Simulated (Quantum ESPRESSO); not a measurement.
# TiO₂ and HfO₂ side by side

TiO₂ and HfO₂ in single layers of one structure, both from a PBE calculation by Quantum ESPRESSO. They differ in one element alone, Ti and Hf, which stand in one column of the periodic table. Each panel has its zero at its own valence-band top.

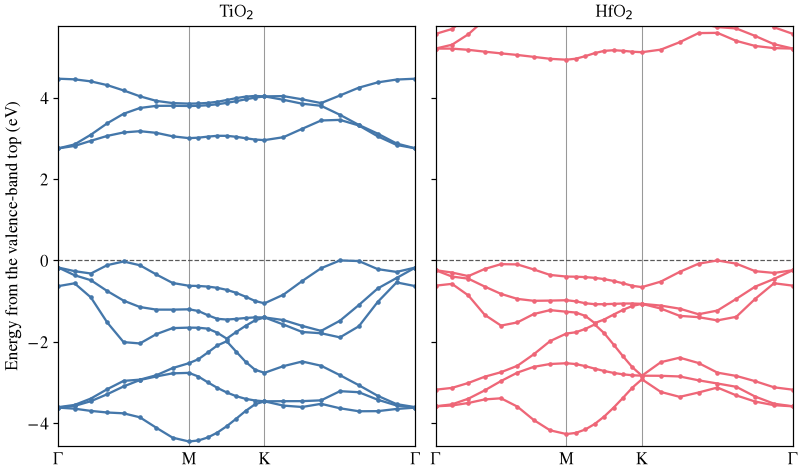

| compound | a (Å) | gap on the path (eV) | kind | valence top | conduction bottom |
| --- | --- | --- | --- | --- | --- |
| TiO₂ | 2.99 | 2.75 | indirect | between Γ and K (about 50 % of the way from Γ) | Γ |
| HfO₂ | 3.24 | 4.93 | indirect | between Γ and K (about 50 % of the way from Γ) | M |

From TiO₂ to HfO₂ the gap rises, from 2.75 to 4.93 eV. Both gaps are indirect on this path. Spin–orbit coupling is left out, which matters most for the heaviest of them.

Measured cost of this study's runs, whether or not they are used above (Quantum ESPRESSO's pw.x, PBE, 3 atoms), all on 4 MPI ranks of Arm Neoverse V1, shared host:

| run | formula | k-mesh | cutoff | wall time |
| --- | --- | --- | --- | --- |
| SCF | TiO2 | 12×12×1 | 76 Ry | 12 s |
| bands at fixed density | TiO2 | – | 76 Ry | 5.9 s |
| SCF | HfO2 | 12×12×1 | 72 Ry | 17 s |
| bands at fixed density | HfO2 | – | 72 Ry | 8.4 s |

Each time is that of one step. Some steps read the files of earlier runs, which need not all be listed here.

[This study's Quantum ESPRESSO runs used version 7.5.]
